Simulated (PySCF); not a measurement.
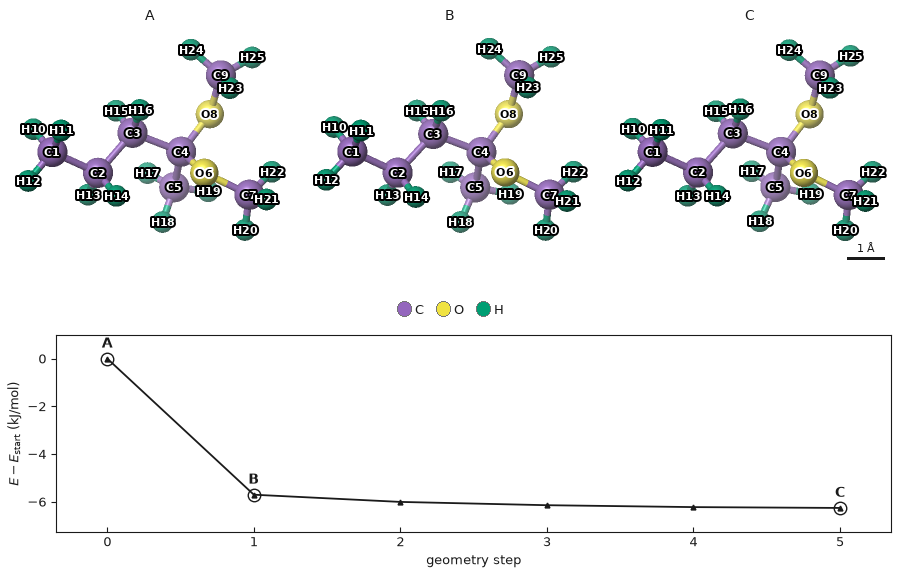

Frames of a relaxation of C7H16O2, marked on the history of the run. Style: ball-and-stick. Shown at a tilt.

The start comes from GFN2-xTB.

The calculation used PySCF, PBE0-D3(BJ)/def2-SVP geometry optimisation, gas phase. 

Question: Describe the path.

Answer: The largest move after the best rigid fit is that of H17, 0.16 Å. Largest moves by element: H 0.16 Å, C 0.04 Å, O 0.02 Å. Some distances before and after: C1–H10 1.088 → 1.102 Å, C3–C4 1.539 → 1.528 Å, O6–C7 1.412 → 1.401 Å, C7–H20 1.095 → 1.105 Å. The energy falls by 6.26 kJ/mol in 5 geometry steps. From step 0 to 1: H17 moves most (0.11 Å), energy −5.70 kJ/mol. From step 1 to 5: H12 moves most (0.08 Å), energy −0.55 kJ/mol.

Cost: the PBE0-D3(BJ)/def2-SVP geometry optimisation behind this (25 atoms in its input) needed 6.1 min on one thread (processor not recorded).
